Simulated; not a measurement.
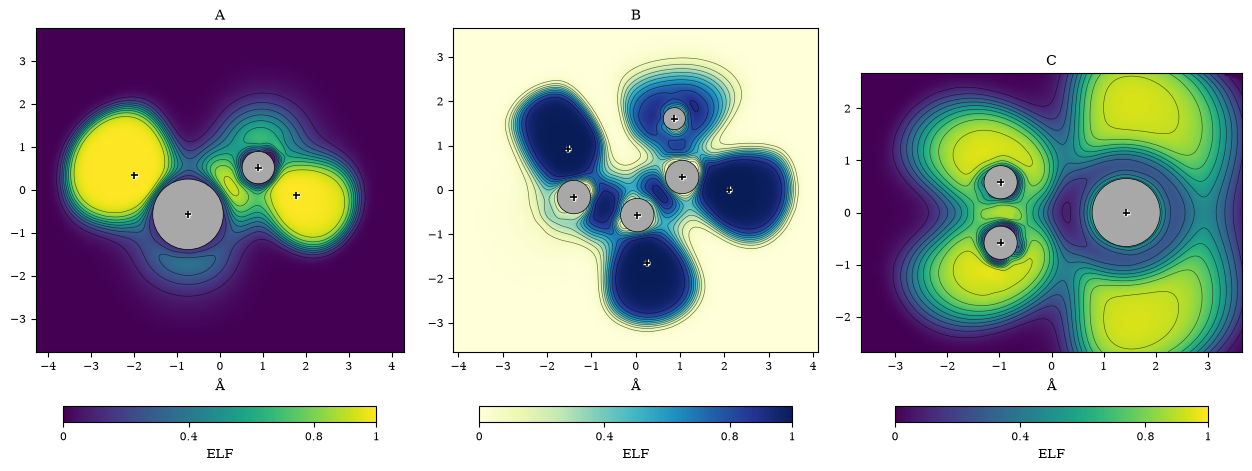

The electron localisation function of 3 systems, each on a plane through atoms (crosses mark nuclei in the plane; grey discs cover the cores).

Theory: isolated molecule in a Gaussian basis; Kohn-Sham density functional theory, functional PBE0.

System 1: CH6Ge (SMILES [CH3][GeH3]), the plane of atoms Ge2, C1 and H4. Geometry: B3LYP-D4/def2-TZVP.

```yaml
atoms:
  - { symbol: C, position_ang: [0.4131, 0.1932, -0.5301] }
  - { symbol: Ge, position_ang: [0.6335, 0.1202, 1.4222] }
  - { symbol: H, position_ang: [-0.0028, -0.7445, -0.8977] }
  - { symbol: H, position_ang: [-0.2605, 1.0050, -0.8032] }
  - { symbol: H, position_ang: [1.3760, 0.3610, -1.0120] }
  - { symbol: H, position_ang: [-0.7259, -0.1194, 2.1068] }
  - { symbol: H, position_ang: [1.2192, 1.4457, 1.9457] }
  - { symbol: H, position_ang: [1.5874, -1.0253, 1.8119] }
```

System 2: C3H3F3 (SMILES F/C=C\C(F)F), the plane of atoms C2, C1 and H7. Geometry: PBE0-D3(BJ)/def2-SVP.

```xyz
9

C    -1.6598    1.0798    0.2973
C    -1.7685   -0.2417    0.2119
C    -1.1024   -1.1894    1.1461
F    -0.9384    1.6809    1.2353
F    -0.2864   -2.0221    0.4571
F    -2.0294   -1.9624    1.7602
H    -2.1434    1.7879   -0.3818
H    -2.3787   -0.6721   -0.5852
H    -0.5070   -0.6769    1.9190
```

System 3: FN2Sn (SMILES [F][Sn]1=[N][N-]1) (charge −1), the plane of atoms N2, N3 and Sn4. Geometry: B3LYP-D3(BJ)/def2-SVPD; core potentials replace the inner electrons of Sn; the highest occupied orbital lies above zero, a sign that basis and functional describe the outermost electron poorly.

```yaml
atoms:
  - { symbol: F, position_ang: [-0.6104, 1.3506, 0.8066] }
  - { symbol: N, position_ang: [0.7790, -1.4060, -0.4818] }
  - { symbol: N, position_ang: [-0.3204, -1.5539, -0.8299] }
  - { symbol: Sn, position_ang: [-0.5543, -0.6331, 1.4595] }
```

Which map belongs to which system?

Panel A is system 1, CH6Ge: the plane holds C, Ge and H. C–Ge (1.97 Å): the ELF peaks at about 0.90 in the valence shell of C, 0.7 Å from its nucleus, and is about 0.70 at the midpoint. Panel B is system 2, C3H3F3: the plane holds C, F and H. C–F (1.33 Å): the ELF peaks at about 0.85 between the atoms; a shared but strongly polarised pair. Panel C is system 3, FN2Sn: the plane holds N and Sn. N–N (1.16 Å): the ELF peaks at about 0.90 between the atoms (a short, multiple covalent bond).

Run times: 3 timed runs behind this (inputs of 4 to 9 atoms) took 1.9 to 6.6 s of wall time each, on 1 to 2 threads of Arm Neoverse V2. Launch command of the longest: `dft run input.yaml --threads 2 --pin off --max-ram 4350MiB --events-out events.jsonl --progress --plain --runs-dir runs`. The hosts were shared, so the times are rough. The program was a development build.
